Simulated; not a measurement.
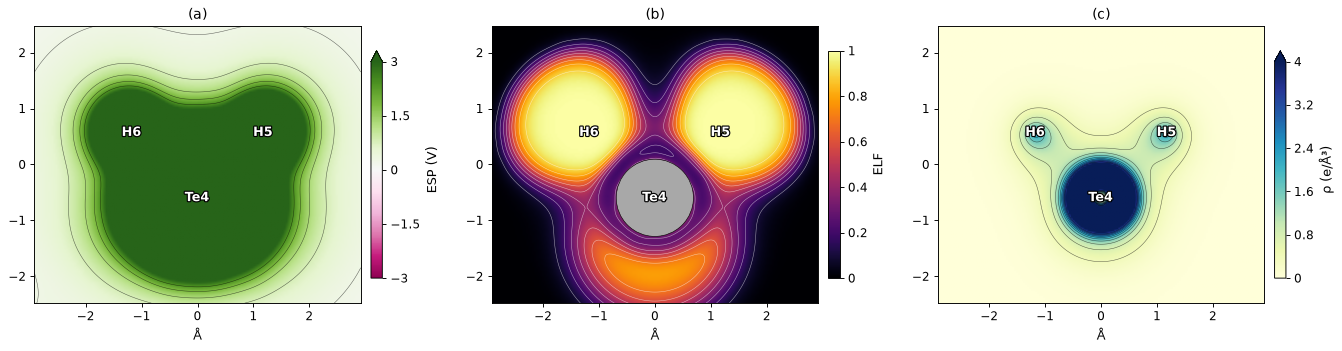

The picture shows: CO$_{2}$···H$_{2}$Te (SMILES O=C=O.[TeH2]). (a) electrostatic potential; (b) electron localisation function; (c) electron density on the plane of atoms H5, Te4 and H6. Grey discs cover the atomic cores in the ELF map.

Geometry: PBE0-D4/def2-TZVP; core potentials replace the inner electrons of Te.

The calculation used RKS PBE0-D4/def2-TZVPPD.

```tsv
atom	x (Å)	y (Å)	z (Å)
O	0.7566	0.9686	-1.8910
C	0.0490	0.0541	-1.9269
O	-0.6614	-0.8573	-1.9829
Te	0.5456	-0.5235	1.7537
H	-1.0814	-0.7355	1.9739
H	0.3915	1.0935	2.0732
```

> What do the fields say about this system?

- The plane passes through Te and H nuclei.
- Te–H (1.66 Å): ρ is about 1.3 e/Å³ halfway; the ELF climbs to about 1 towards the hydrogen, as it does in any bond to H.
- The ELF also peaks beside Te4, away from the bonds: lone-pair regions.
- The potential has no marked negative region in this plane.

The PBE0-D4/def2-TZVPPD run behind this (6 atoms in its input) took 1.7 s of wall time on 4 threads of Arm Neoverse V2. The command was `dft run in.yaml --threads 4 --pin off --events-out ev --progress --plain --max-ram 9574MiB`. The host was shared, so the time is rough. The program was a development build.
